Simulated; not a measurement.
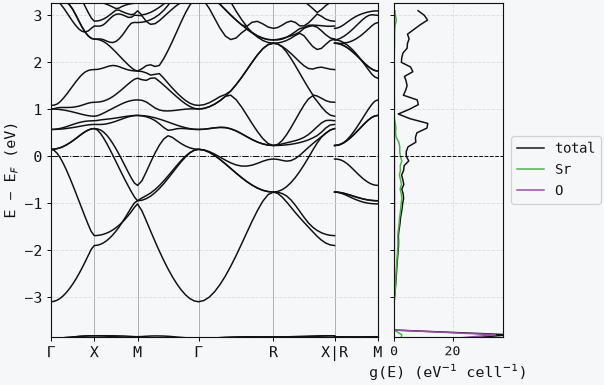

Band structure and density of states. Energies are counted from the Fermi level. The partial curves are projected on Löwdin-orthogonalised atomic shells; they sum to less than the total at higher energies, where shells without a projector contribute.

Which Bravais lattice do the labels of the path belong to?

Answer. A simple cubic lattice: the path Γ–X–M–Γ–R–X|R–M runs through the special points of its Brillouin zone.

System: Sr$_{4}$O, space group P-43m, 5 atoms in the cell.

DFT PBE, scalar-relativistic, plane waves, PAW, no spin polarisation, 6×6×6 k mesh, Gaussian smearing of 0.1 eV.

Is there a gap at the Fermi level?

Answer. A metal: 3 bands cross the Fermi level along this path.

The structure is an invented one, so it need not be a known or stable phase.

Timing: the PBE single point behind this (5 atoms in its input) took 2.2 min (wall time) on one thread of Arm Neoverse V1, with a peak memory of 0.62 GiB. The host was shared, so the time is rough. The program was a development build.
